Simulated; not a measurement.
# Ge chain started as a strip of triangles: one chain at several levels of theory, part 2 of 4

Aim: how far do the period, the moment and the conductance of the Ge chain started as a strip of triangles depend on the functional, the datasets and spin-orbit coupling, and at what cost?

DFT PBE, plane waves, PAW; relaxation of a chain's period (the session's first sound run).

So far. Step 2 (Relaxation of atoms and period, level PBE, cutoff 420 …): The cell's length comes to 2.686 Å with no moment. That is +14 % against the start, more than a small adjustment.

### Step 3. Bands of the perfect wire, level PBE, k-mesh 1×1×30

This step: DFT PBE, plane waves, PAW; channels and complex bands of a perfect chain.

At the relaxed period the Bloch states of the perfect chain are found at each energy: those that move forward count the open channels, and those that decay describe how a disturbance dies away inside the wire itself. An energy step of 0.035 eV is under the 0.039 eV that the program asks for its thermal average at 300 K.

The input, input.yaml:

```yaml
crystal:
  lattice:
    - [9.0, 0.0, 0.0]
    - [0.0, 7.5, 0.0]
    - [0.0, 0.0, 2.6863313801]
  atoms:
    - { symbol: Ge, position: [0.375655194, 0.5, 0.0] }
    - { symbol: Ge, position: [0.624344806, 0.5, 0.5] }
kpoints:
  mp_grid: { grid: [1, 1, 30] }
  band_path: { path: ["Γ", Z], npoints: 60 }
scf:
  occupations: { method: fermi_dirac, width: 0.05 }
hamiltonian:
  xc: pbe
output:
  transmission:
    e_range: [-2, 2]
    de: 0.035
    kmesh: [1, 1]
    reduced_basis: true
    leads: [[0, 0]]
  dos: { projected: true, e_range: [-6, 4] }
  write_potential: true
  write_density: true
  volumetric_format: npy
  elf: true
```

Command:

```console
$ dft run input.yaml --threads 4 --pin off --max-ram 8192MiB --backend cpu --events-out ev --progress --plain --runs-dir out
```

Numbers of over 12 decimals in the logs are rounded to 6 here.

The program printed:

```text
[...]
Crystal: 2 atoms, lattice volume = 181.327 Å³
Basis set: ecut = 420 eV, 3583 PW (Γ)
Bands: 18, of which v1, the nominal top of the filled ones, is band 14 counted from 1 (13 counted from 0)
Symmetry: 8 space group operations
[...]
k-points: 16 of 30
[...]
SCF iter   1: F=—  HF=-8588.217723 eV  |F-HF|=—  |Δ(HF+E_count)|=         —  Δρ=1.31e-3  dr2=6.34e-3  ethr=1.77e-3  ⟨swp⟩=6.1  Hψ=1394  notcnv=0
[...]
SCF iter   6: F=-8588.219007 eV  HF=-8588.219007 eV  |F-HF|=1.43e-7  |Δ(HF+E_count)|=   3.63e-7  Δρ=6.08e-6  dr2=8.06e-8  ethr=3.57e-10  ⟨swp⟩=2.7  Hψ=1062  notcnv=0
SCF 1 converged in 6 iterations: F = -8588.219007 eV  dr2 = 8.06e-8
[...]
NSCF: frozen V_eff on 61 k-points
transmission: 4 of 24 steps passed
transmission: 8 of 24 steps passed
[...]
transmission: 24 of 24 steps passed
WARN: The output density's exchange-correlation potential varies sharply where the density is thin. Do not read a vacuum level from v_tot or v_xc, or from such a field of the output density. On a cell that repeats whose density bears no net charge and no dipole along the vacuum's axis use v_es (v_loc + v_h of the components); under efield.dipole_correction with no amplitude use v_es + v_field, which holds any externa [...]
SCF converged after 6 iterations
Free energy (F): -8588.219007 eV
[...]
Internal energy: -8588.206810 eV  (E = F + TS)
E sigma→0 (E₀):  -8588.212908 eV
Entropy (-TS):   -0.012197 eV (-6.098 meV/atom)
Fermi energy:    -1.163255 eV
[...]
--- Band table (eV; the first three rows and the last of 16) ---
  k-point 0: bands = [... 10 lower, -12.4180, -8.7742, -3.4055, -3.2030, -0.6083, 1.9257, 2.5134, 3.2632]
  k-point 1: bands = [... 10 lower, -12.3949, -8.7523, -3.3823, -3.1794, -0.5865, 1.9485, 2.5332, 3.2861]
  k-point 2: bands = [... 10 lower, -12.3256, -8.6867, -3.3127, -3.1090, -0.5215, 2.0171, 2.5920, 3.3547]
  k-point 15: bands = [... 10 lower, -7.2430, -7.2430, -3.4473, -3.4473, 1.1499, 1.1499, 2.0762, 2.0762]
--- Transmission ---
  basis      : 595 plane waves across, 4 finite elements along
  points     : 1, standing for a mesh of 1 x 1
  filling    : by the input's occupations and mesh, since the crystals that have channels conduct as metals do. If one of these is a semiconductor, that mesh has misplaced its level
  energies   : 115 from -2.000000 to 1.990000 eV about the Fermi level, 0.035000 eV apart; the leads are filled to 0.000000 eV, and channels, transmission and decay are at -0.005000 eV
  crystal 0  : Ge2, at the sites [0, 0], period 2.6863 Å: whole cells are its period
    offset         : up to 0.0000 Å between an atom of the period and one for which it stands
    filled         : 28.0 meV over the level at which it is neutral
    channels       : 4.000000e0 a spin
    conductance    : 4.5667e14 S/m² at 300 K; may be off by some 0.0 % by where its bands' edges are placed, 0.4 % from the distance to neutral
```

The job ended after 36 s (4 threads of Arm Neoverse V1, shared host; peak memory 0.77 GiB; 2.1 min of CPU time).

In the SCF lines HF is the Harris–Foulkes energy and dr2 the Hartree energy of the density residual, in eV; the loop may stop once dr2 is under the threshold and the program's other checks hold. Hψ counts applications of the Hamiltonian.

This step gave:

```yaml
energy_at_zero_smearing: -8588.2129 eV
channels_at_the_energy_nearest_the_fermi_level_one_spin: 4
conductance_of_the_lead_as_this_run_defines_it: 3.978 G₀
band_gap: 0 eV
```

Table of open channels of the lead, one spin by energy, zero at the Fermi level:

```tsv
energy (eV)	open channels of the lead, one spin
-2.000	4
-1.790	4
-1.615	4
-1.405	4
-1.195	4
-0.985	4
-0.810	4
-0.600	4
-0.390	4
-0.215	4
-0.005	4
0.205	2
0.415	2
0.590	3
0.800	3
1.010	3
1.185	3
1.395	3
1.605	3
1.815	5
```

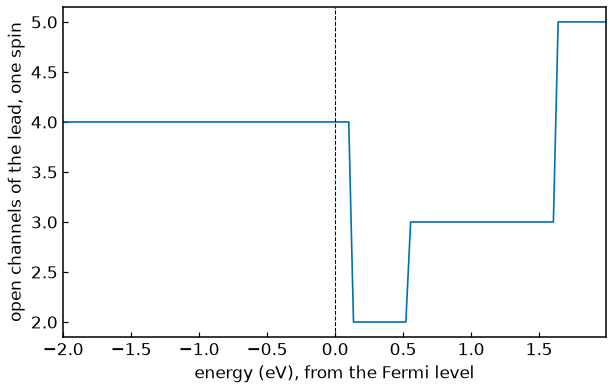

Open channels of the lead, one spin, plotted against energy.

The slowest values at each energy, most degenerate partners merged, listed up to 1.5 1/Å. Im kz of the slowest decaying states against energy, zero at the Fermi level:

```tsv
energy (eV)	decay 1 (Å⁻¹)	decay 2 (Å⁻¹)	decay 3 (Å⁻¹)	decay 4 (Å⁻¹)
-2.000	0.820	1.16	1.25	1.30
-1.510	0.740	1.11	1.20	1.25
-0.985	0.643	1.04	1.14	1.19
-0.495	0.533	0.976	1.08	1.14
-0.005	0.392	0.907	1.01	1.08
0.485	0.0815	0.140	0.832	0.946
1.010	0.0906	0.743	0.867	0.947
1.500	0.0506	0.650	0.786	0.877
```

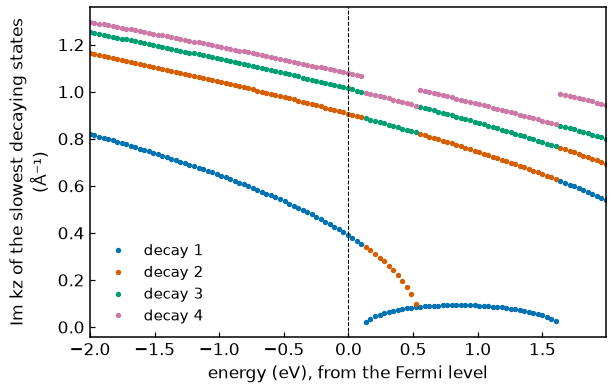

Im kz of the slowest decaying states, plotted against energy.

Electronic bands along the path, in eV, zero at the Fermi level:

```tsv
point	band 11	band 12	band 13	band 14	band 15	band 16	band 17	band 18
Γ	-11.25	-7.61	-2.24	-2.04	0.56	3.09	3.68	4.43
Z	-6.08	-6.08	-2.28	-2.28	2.31	2.31	3.24	3.24
```

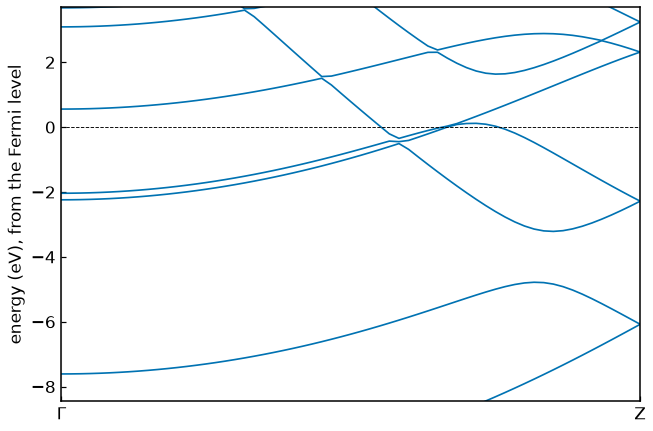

Electronic bands along the path.

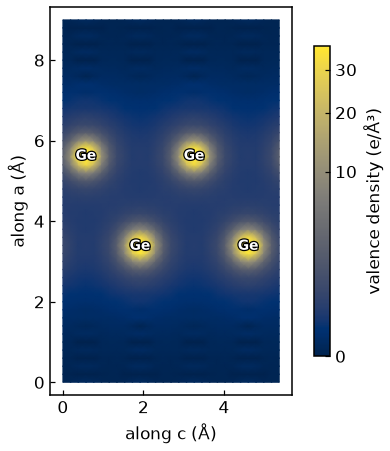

Valence density in the ca plane at fractional y = 0.500, with atoms of Ge within 0.2 Å of it. It is the smooth field of the valence electrons, not physical close to the nuclei. The map starts off the cell's origin, so that atoms lie inside it. The colour scale is stretched toward low values.

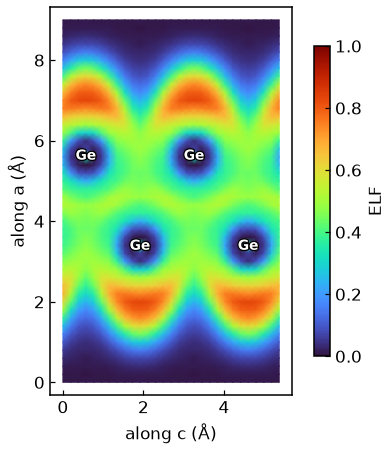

ELF in the ca plane at fractional y = 0.500, with atoms of Ge within 0.2 Å of it. It is the smooth field of the valence electrons, not physical close to the nuclei. The map starts off the cell's origin, so that atoms lie inside it.

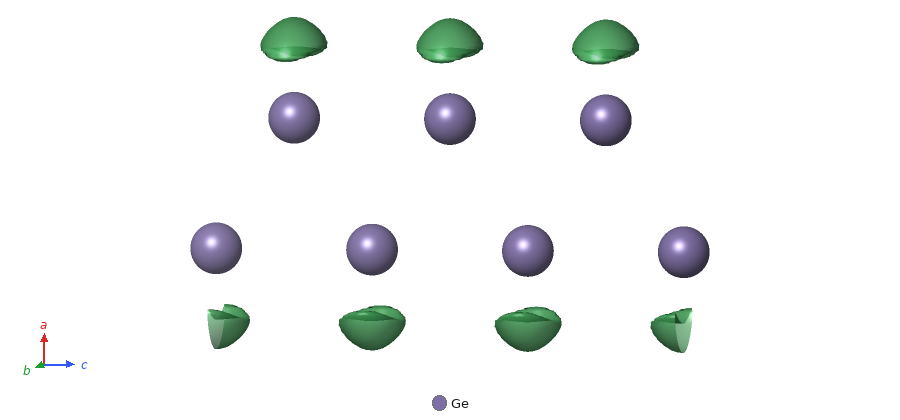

Surface of ELF = 0.76. 1×1×3 cells are drawn.

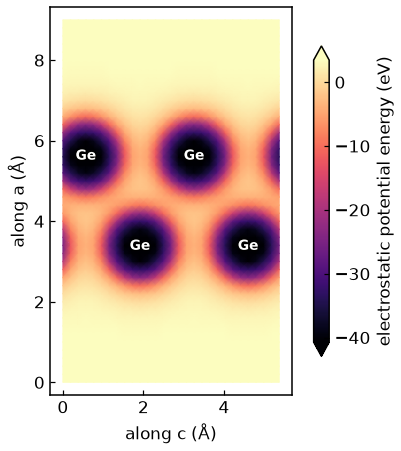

Electrostatic potential energy in the ca plane at fractional y = 0.500, with atoms of Ge within 0.2 Å of it. With pseudopotentials it is smooth inside the atoms' cores, unlike the true potential. The map starts off the cell's origin, so that atoms lie inside it.

By hand: the program gives 4.5667 × 10^14 S/m² over the cell's cross-section of 67.50 Å² = 6.750 × 10^-19 m², so one cell conducts 3.083 × 10^-4 S. Divided by G0 = 2e²/h = 7.748 × 10^-5 S this is 3.98 G0, a resistance of 3.24 kΩ.

At the computed energy nearest the Fermi level there are 4 channels a spin, and the thermal average gives 3.98 G₀.

### Step 4. Relaxation of atoms and period

This step: DFT RPBE, plane waves, PAW; relaxation of a chain's period.

The relaxation is repeated under another functional. RPBE strengthens the exchange enhancement and tends to longer, weaker bonds than PBE.

The input, input.yaml:

```yaml
crystal:
  lattice:
    - [9.0, 0.0, 0.0]
    - [0.0, 7.5, 0.0]
    - [0.0, 0.0, 2.3484]
  atoms:
    - { symbol: Ge, position: [0.388533333, 0.5, 0.0], spin: 0.3 }
    - { symbol: Ge, position: [0.611466667, 0.5, 0.5], spin: 0.3 }
magnetization:
  spin_polarized: true
kpoints:
  mp_grid: { grid: [1, 1, 35] }
scf:
  occupations: { method: fermi_dirac, width: 0.05 }
hamiltonian:
  xc: rpbe
relax:
  cell: { fix: [a, b, alpha, beta, gamma] }
  max_steps: 60
```

The program printed:

```text
[...]
Crystal: 2 atoms, lattice volume = 158.517 Å³
Basis set: ecut = 420 eV, 3069 PW (Γ), exchange–correlation on 128×108×32 points (8 copies of the dense FFT grid, shifted against one another)
Bands: 19, of which v1, the nominal top of the filled ones, is band 14 counted from 1 (13 counted from 0)
Symmetry: 8 space group operations
[...]
-0.000000       0.210565      -0.000000
       -0.000000      -0.000000       0.005586
  P = ⅓ Tr σ = -0.0354 GPa (-0.354 kbar)
--- Relaxed structure (8 steps of the walk, 8 accepted, 2 SCFs on fresh bases) ---
[...]
cell:  # Å, volume = 183.0140 Å³
    - [9.0, 0, 0]
    - [0, 7.5, 0]
    - [0, 0, 2.711318]
  atoms:
    - { symbol: Ge, position: [0.374795, 0.5, 0] }
    - { symbol: Ge, position: [0.625205, 0.5, 0.5] }
[key lines of the parts left out:]
SCF converged after 17 iterations
Magnetization: -0.0000 μB (14.0000 up, 14.0000 down)
Free energy (F): -8599.911138 eV
Fermi energy:    -1.162340 eV
```

Elapsed: 23 s, on 4 threads; peak memory 0.51 GiB.

Relaxation path:

```tsv
step	energy less that of the first step (eV)	largest force component (eV/Å)	pressure (GPa)	volume (Å³)
1	0.0000	3.9754	6.78	158.52
2	-0.8700	1.1545	2.77	166.25
3	-1.1237	0.4165	1.12	173.98
4	-1.1947	0.0145	-0.05	181.91
5	-1.1948	0.0167	-0.05	182.16
6	-1.1948	0.0004	-0.06	182.10
7*	-1.2056	0.0002	0.05	182.10
8	-1.2064	0.0056	-0.01	182.83
9	-1.2064	0.0018	-0.03	183.01
10*	-1.2064	0.0018	-0.04	183.01
```

Relaxation steps marked * repeat the geometry before them on a plane-wave basis chosen anew for their cell, so energy and pressure can jump there.

The run keeps the 8 symmetry operations that it works with, so distortions that break them were not tested.

```tsv
cell as run	before	after	change
c (Å)	2.348	2.711	+15.5 %
```

The atoms that moved most (Å, along periodic axes as changes of fractional coordinates times the final cell, across vacuum about the mean position):

```tsv
atom	dx	dy	dz	length
Ge1	-0.124	0.000	0.000	0.124
Ge2	0.124	0.000	0.000	0.124
```

The relaxed structure:

```xyz
2
Lattice="9.0000 0.0000 0.0000 0.0000 7.5000 0.0000 0.0000 0.0000 2.7113" Properties=species:S:1:pos:R:3
Ge    3.3732    3.7500    0.0000
Ge    5.6268    3.7500    1.3557
```

The cell's length comes to 2.711 Å, +0.9 % against the first run, with no moment. That is +15 % against the start, more than a small adjustment.

The cell grew by 15.5 % in its periodic edges. First to last step the energy falls by 1.206 eV, across changes of basis; the largest move, 0.12 Å, is that of Ge1 and 1 other atom alike.

### Step 5. The wire at its relaxed period, level RPBE, k-mesh 1×1×30

This step: DFT RPBE, plane waves, PAW; channels and complex bands of a perfect chain.

The channels are counted again under RPBE, at the period that it gave.

The input, input.yaml:

```yaml
crystal:
  lattice:
    - [9.0, 0.0, 0.0]
    - [0.0, 7.5, 0.0]
    - [0.0, 0.0, 2.7113179899]
  atoms:
    - { symbol: Ge, position: [0.374794893, 0.5, 0.0] }
    - { symbol: Ge, position: [0.625205107, 0.5, 0.5] }
kpoints:
  mp_grid: { grid: [1, 1, 30] }
  band_path: { path: ["Γ", Z], npoints: 60 }
scf:
  occupations: { method: fermi_dirac, width: 0.05 }
hamiltonian:
  xc: rpbe
output:
  transmission:
    e_range: [-2, 2]
    de: 0.035
    kmesh: [1, 1]
    reduced_basis: true
    leads: [[0, 0]]
  dos: { projected: true, e_range: [-6, 4] }
```

The program printed:

```text
[...]
Crystal: 2 atoms, lattice volume = 183.014 Å³
Basis set: ecut = 420 eV, 3627 PW (Γ)
Bands: 18, of which v1, the nominal top of the filled ones, is band 14 counted from 1 (13 counted from 0)
Symmetry: 8 space group operations
[...]
k-points: 16 of 30
[...]
k-point 15: bands = [... 10 lower, -7.1627, -7.1627, -3.3818, -3.3818, 1.1638, 1.1638, 2.0803, 2.0803]
--- Transmission ---
  basis      : 595 plane waves across, 4 finite elements along
  points     : 1, standing for a mesh of 1 x 1
[...]
crystal 0  : Ge2, at the sites [0, 0], period 2.7113 Å: whole cells are its period
[...]
filled         : 36.2 meV over the level at which it is neutral
    channels       : 4.000000e0 a spin
[...]
[key lines of the parts left out:]
SCF converged after 6 iterations
Free energy (F): -8599.910224 eV
Fermi energy:    -1.119036 eV
```

The job ended after 38 s (4 threads; peak memory 0.79 GiB).

At the computed energy nearest the Fermi level there are 4 channels a spin, and the thermal average gives 3.94 G₀.

### Step 6. The relaxed wire

This step: DFT PBEsol, plane waves, PAW; relaxation of a chain's period.

The relaxation is repeated under another functional. PBEsol weakens PBE's gradient terms and usually lands between LDA and PBE.

The input, input.yaml:

```yaml
crystal:
  lattice:
    - [9.0, 0.0, 0.0]
    - [0.0, 7.5, 0.0]
    - [0.0, 0.0, 2.3484]
  atoms:
    - { symbol: Ge, position: [0.388533333, 0.5, 0.0], spin: 0.3 }
    - { symbol: Ge, position: [0.611466667, 0.5, 0.5], spin: 0.3 }
magnetization:
  spin_polarized: true
kpoints:
  mp_grid: { grid: [1, 1, 35] }
scf:
  occupations: { method: fermi_dirac, width: 0.05 }
hamiltonian:
  xc: pbesol
relax:
  cell: { fix: [a, b, alpha, beta, gamma] }
  max_steps: 60
```

The program printed:

```text
[...]
Crystal: 2 atoms, lattice volume = 158.517 Å³
Basis set: ecut = 420 eV, 3069 PW (Γ), exchange–correlation on 128×108×32 points (8 copies of the dense FFT grid, shifted against one another)
Bands: 19, of which v1, the nominal top of the filled ones, is band 14 counted from 1 (13 counted from 0)
Symmetry: 8 space group operations
[...]
0.000000       0.190702       0.000000
       -0.000000       0.000000      -0.000643
  P = ⅓ Tr σ = -0.0389 GPa (-0.389 kbar)
--- Relaxed structure (8 steps of the walk, 8 accepted, 2 SCFs on fresh bases) ---
[...]
cell:  # Å, volume = 178.9321 Å³
    - [9.0, 0, 0]
    - [0, 7.5, 0]
    - [0, 0, 2.650846]
  atoms:
    - { symbol: Ge, position: [0.377114, 0.5, 0] }
    - { symbol: Ge, position: [0.622886, 0.5, 0.5] }
[key lines of the parts left out:]
SCF converged after 13 iterations
Magnetization: -0.0000 μB (14.0000 up, 14.0000 down)
Free energy (F): -8504.977513 eV
Fermi energy:    -1.183495 eV
```

Elapsed: 22 s, on 4 threads; peak memory 0.52 GiB; 79 s of CPU time.

The steps of the relaxation:

```tsv
step	energy less that of the first step (eV)	largest force component (eV/Å)	pressure (GPa)	volume (Å³)
1	0.0000	3.4608	5.74	158.52
2	-0.6755	0.9558	2.06	166.24
3	-0.8205	0.3074	0.79	172.25
4	-0.8556	0.0761	0.02	177.02
5	-0.8582	0.0116	-0.07	178.59
6	-0.8582	0.0032	-0.05	178.50
7*	-0.8636	0.0035	0.01	178.50
8	-0.8638	0.0110	-0.04	179.00
9	-0.8638	0.0015	-0.04	178.93
10*	-0.8638	0.0015	-0.04	178.93
```

Relaxation steps marked * repeat the geometry before them on a plane-wave basis chosen anew for their cell, so energy and pressure can jump there.

Forces are held to the 8 operations that the run works with; a distortion that breaks them can't arise in this run.

```tsv
cell as run	before	after	change
c (Å)	2.348	2.651	+12.9 %
```

The atoms that moved most (Å, along periodic axes as changes of fractional coordinates times the final cell, across vacuum about the mean position):

```tsv
atom	dx	dy	dz	length
Ge1	-0.103	0.000	0.000	0.103
Ge2	0.103	0.000	0.000	0.103
```

Final coordinates:

```cif
data_structure
_symmetry_space_group_name_H-M 'P 1'
_symmetry_Int_Tables_number 1
_cell_length_a 9.0000
_cell_length_b 7.5000
_cell_length_c 2.6508
_cell_angle_alpha 90.000
_cell_angle_beta 90.000
_cell_angle_gamma 90.000
_cell_volume 178.93
loop_
_atom_site_label
_atom_site_type_symbol
_atom_site_fract_x
_atom_site_fract_y
_atom_site_fract_z
_atom_site_occupancy
Ge1 Ge 0.37711 0.50000 0.00000 1
Ge2 Ge 0.62289 0.50000 0.50000 1
```

The cell's length comes to 2.651 Å, -1.3 % against the first run, with no moment. That is +13 % against the start, more than a small adjustment.

### Step 7. The wire at its relaxed period, level PBEsol, k-mesh 1×1×31

This step: DFT PBEsol, plane waves, PAW; channels and complex bands of a perfect chain.

The channels are counted again under PBEsol, at the period that it gave.

The input, input.yaml:

```yaml
crystal:
  lattice:
    - [9.0, 0.0, 0.0]
    - [0.0, 7.5, 0.0]
    - [0.0, 0.0, 2.6508461782]
  atoms:
    - { symbol: Ge, position: [0.377114223, 0.5, 0.0] }
    - { symbol: Ge, position: [0.622885777, 0.5, 0.5] }
kpoints:
  mp_grid: { grid: [1, 1, 31] }
  band_path: { path: ["Γ", Z], npoints: 60 }
scf:
  occupations: { method: fermi_dirac, width: 0.05 }
hamiltonian:
  xc: pbesol
output:
  transmission:
    e_range: [-2, 2]
    de: 0.035
    kmesh: [1, 1]
    reduced_basis: true
    leads: [[0, 0]]
  dos: { projected: true, e_range: [-6, 4] }
```

The program printed:

```text
[...]
Crystal: 2 atoms, lattice volume = 178.932 Å³
Basis set: ecut = 420 eV, 3543 PW (Γ)
Bands: 18, of which v1, the nominal top of the filled ones, is band 14 counted from 1 (13 counted from 0)
Symmetry: 8 space group operations
[...]
k-points: 16 of 31
[...]
k-point 15: bands = [... 10 lower, -7.5886, -6.9274, -3.7519, -3.1306, 0.9912, 1.4047, 1.8617, 2.4471]
--- Transmission ---
  basis      : 595 plane waves across, 4 finite elements along
  points     : 1, standing for a mesh of 1 x 1
[...]
crystal 0  : Ge2, at the sites [0, 0], period 2.6508 Å: whole cells are its period
[...]
filled         : 32.1 meV under the level at which it is neutral
    channels       : 4.000000e0 a spin
[...]
[key lines of the parts left out:]
SCF converged after 7 iterations
Free energy (F): -8504.978417 eV
Fermi energy:    -1.200489 eV
```

Elapsed: 36 s, on 4 threads; peak memory 0.74 GiB.

At the computed energy nearest the Fermi level there are 4 channels a spin, and the thermal average gives 4.00 G₀.

(Part 2 of 4 ends here.)

[Logs are printed without paths, hosts, clocks, repeated set-up lines and the standing remarks that a program may print on its own settings, such as how far it seeks lower states.]

[Hosts, paths, dates, database ids (printed as entryN), source tags and the programs' standing remarks are cut or masked in the printed files.]
